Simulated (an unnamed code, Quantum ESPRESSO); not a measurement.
# Nb(100), 5 layers against a metal electrode: the electrode's level over the Fermi level at a withheld member of a series

Method. Quantum ESPRESSO 7.5, PBE, GBRV ultrasoft. The slab is relaxed neutral, then held. ESM with bc3: vacuum below and a metal electrode about 6 Å above the top atoms. Cold smearing of 0.02 Ry. Charges are set per cell from the starting area. The slabs take the lattice constants of the bulk relaxed by the same program. The series steps the charge of the slab (positive: electrons removed).

```
charge of the slab  electrode's level over the Fermi level (eV)
     1 ×10¹³ e/cm²                                        4.363
     2 ×10¹³ e/cm²                                        5.112
     3 ×10¹³ e/cm²                                        5.879
   4.5 ×10¹³ e/cm²                                        7.054
     6 ×10¹³ e/cm²                                        8.257
     8 ×10¹³ e/cm²                                        9.891
```

One more run was made and is withheld. What is the electrode's level over the Fermi level at 7 ×10¹³ e/cm²?

**Worked estimate.** The rows at 6 ×10¹³ e/cm² and 8 ×10¹³ e/cm² give a slope of (9.891 − (8.257))/(8 − (6)) = 0.817, so a straight line gives 9.074 eV. A parabola through these and the row at 4.5 ×10¹³ e/cm² gives 9.070 eV.

**The withheld run.** 9.069 eV. The line misses by +0.005 and the parabola by +0.001 eV. Both misses are under 5 % of the step from the nearer row.

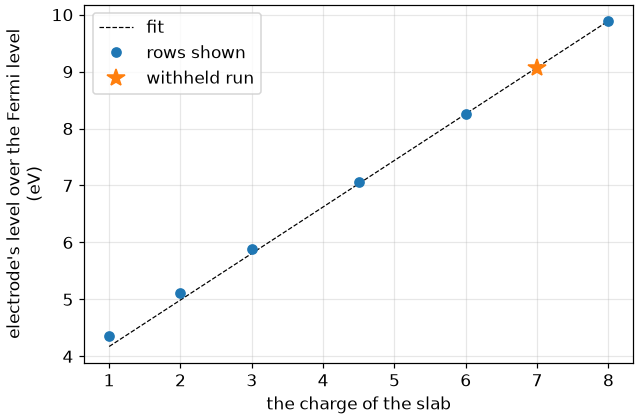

The rows shown, the fit and the withheld run.

Caveats: Vacuum fills the gap; ions don't answer the charge; added electrons can spill towards the electrode at the most negative charges. Members without a usable value, or on the other side of zero field or charge, are not listed.

Wall times in the study that this comes from, which may hold more runs than are used here (Quantum ESPRESSO's pw.x, SCF, PBE, Nb, 5 atoms, k-mesh 8×8×1, cutoff 40 Ry): 10 runs, 73 s to 1.9 min each, on 4 MPI ranks of Intel Xeon Platinum 8488C (Sapphire Rapids), shared host.

[Logs are printed without paths, hosts, clocks, repeated set-up lines and the standing remarks that a program may print on its own settings, such as how far it seeks lower states.]
